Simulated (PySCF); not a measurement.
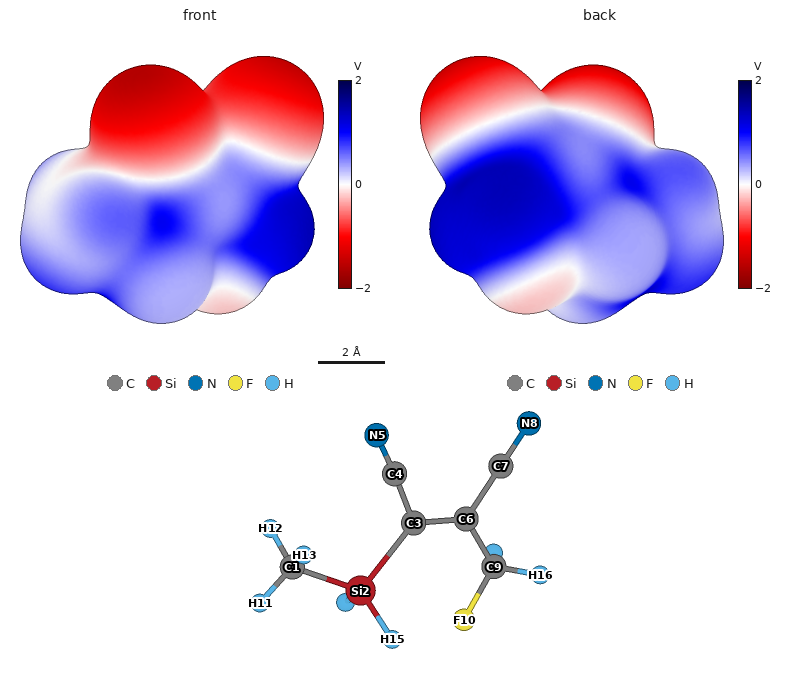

Figure. C$_{6}$H$_{7}$FN$_{2}$Si (SMILES C[SiH2]/C(C#N)=C(/C#N)CF). The electrostatic potential painted on the density surface at 0.001 e/bohr³, seen from the front and from behind; the colour scale runs from red (negative) to blue (positive). The bare structure is drawn below in the same view.

Geometry: GFN2-xTB.

All numbers below come from PySCF, PBE0/pcSseg-1, SCF density, gas phase, non-relativistic.

```yaml
atoms:
  - { symbol: C, position_ang: [2.8061, 0.1037, -0.3047] }
  - { symbol: Si, position_ang: [1.1385, -0.7686, -0.5009] }
  - { symbol: C, position_ang: [-0.1872, 0.4482, 0.1650] }
  - { symbol: C, position_ang: [0.2943, 1.7098, 0.5545] }
  - { symbol: N, position_ang: [0.7487, 2.7203, 0.8538] }
  - { symbol: C, position_ang: [-1.5060, 0.2019, 0.2870] }
  - { symbol: C, position_ang: [-2.3762, 1.1942, 0.8017] }
  - { symbol: N, position_ang: [-3.0809, 1.9977, 1.2159] }
  - { symbol: C, position_ang: [-2.2043, -1.0746, -0.0761] }
  - { symbol: F, position_ang: [-1.3833, -1.9478, -0.7362] }
  - { symbol: H, position_ang: [3.6152, -0.5285, -0.6578] }
  - { symbol: H, position_ang: [3.0113, 0.3518, 0.7335] }
  - { symbol: H, position_ang: [2.8421, 1.0312, -0.8704] }
  - { symbol: H, position_ang: [1.0679, -1.9634, 0.3413] }
  - { symbol: H, position_ang: [0.8275, -1.0070, -1.9096] }
  - { symbol: H, position_ang: [-3.0586, -0.8696, -0.7340] }
  - { symbol: H, position_ang: [-2.5620, -1.5872, 0.8272] }
```

> Which sites attract a positive test charge, and which a negative one?

A positive charge is drawn to the negative regions and a negative charge to the positive ones. The most negative region (about −1.5 V) lies over N5, the most positive (about +1.4 V) over C9, H16 and H17. N5 is a likely acceptor of a hydrogen bond.

> What dipole moment does the calculation give?

Its dipole moment is 4.99 D.

Run time: the PBE0/pcSseg-1 NMR shielding run behind this (17 atoms in its input) took 88 s of wall time on one thread of Arm Neoverse N1, with a peak memory of 0.95 GiB. The host was shared, so the time is rough.
